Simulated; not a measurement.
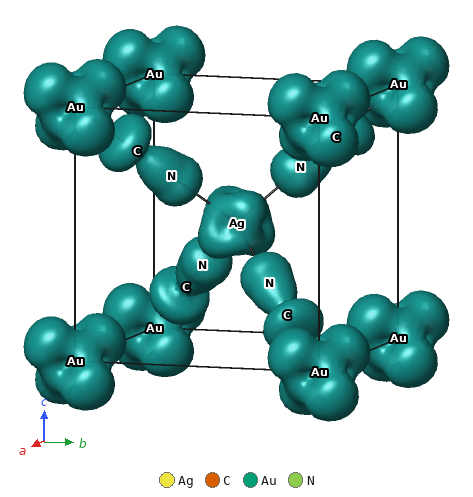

*AgAuC₄N₄. Isosurface of the spin density at +0.02 e/Å³ (teal), seen slightly off an axis. Sticks mark near contacts.*

Space group P-43m; a structure generated by program, which may or may not match a known phase; spin-polarised.

Level of theory: DFT PBE, scalar-relativistic, plane waves, PAW.

Core electrons are frozen (PAW), and the valence fields are smoothed inside the atomic spheres.

Question: Describe the spin distribution.

Answer: The largest spin moments sit on Au: +0.3 μB in one cell of 10 atoms, with smaller moments on other sites: Ag (up to +0.24 μB): parallel main moments (a ferromagnetic arrangement) in this solution. The cell of the calculation (10 atoms) carries 1.7 μB of net spin moment.

Cost: the PBE cell relaxation behind this (10 atoms in its input) needed 4.8 min (wall time) on one thread of AMD EPYC 7R13 (Zen 3), with a peak memory of 0.81 GiB. The host was shared, so the time is rough. The program was a development build.
